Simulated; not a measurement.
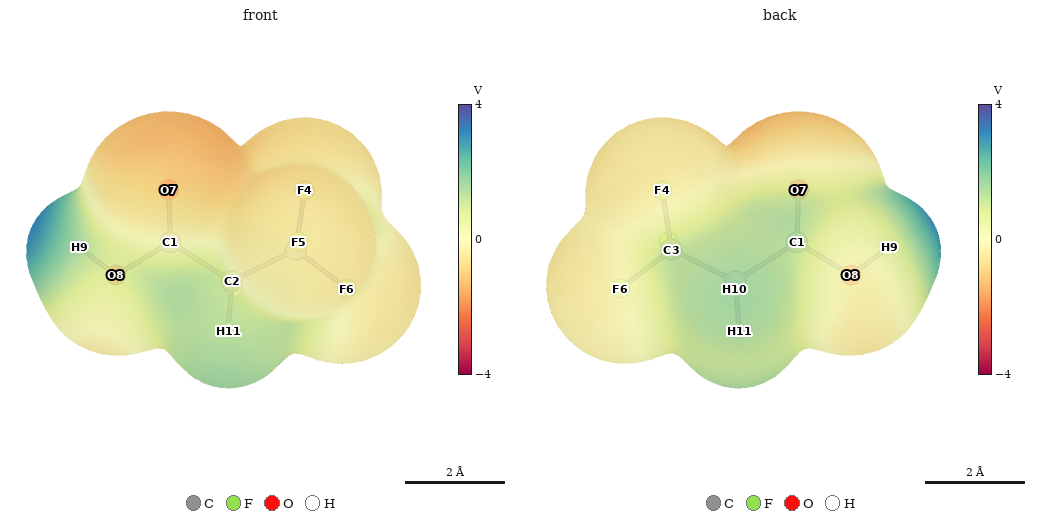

*C$_{3}$H$_{3}$F$_{3}$O$_{2}$ (SMILES O=C(O)CC(F)(F)F). The electrostatic potential painted on the density surface at 0.002 e/bohr³, seen from the front and from behind; the colour scale runs from red (negative) to blue (positive).*

Geometry: PBE-D3(BJ)/def2-SVP.

Computed with an electronic-structure code, isolated molecule in a Gaussian basis; Kohn-Sham density functional theory, functional PBE0.

```xyz
11

C    -0.3263    1.0074   -0.8814
C     0.2810   -0.0819   -0.0138
C     1.7108    0.1838    0.4231
F     2.5482    0.2894   -0.6280
F     1.8120    1.3091    1.1589
F     2.1474   -0.8475    1.1915
O     0.2216    2.0232   -1.2501
O    -1.6033    0.6832   -1.2013
H    -1.9315    1.4232   -1.7580
H     0.2507   -1.0432   -0.5647
H    -0.3471   -0.2202    0.8889
```

Describe the electrostatic potential map.

Answer. The most negative region (about −1.5 V) lies over O7, the most positive (about +3.1 V) over H9. O7 is a likely acceptor of a hydrogen bond.

The run behind this (11 atoms in its input) took 15 s (wall time) on 2 threads of Arm Neoverse N1. Command: `dft run input.yaml --threads 2 --pin off --max-ram 4350MiB --events-out events.jsonl --progress --plain --runs-dir runs`. The host was shared, so the time is rough. The program was a development build.
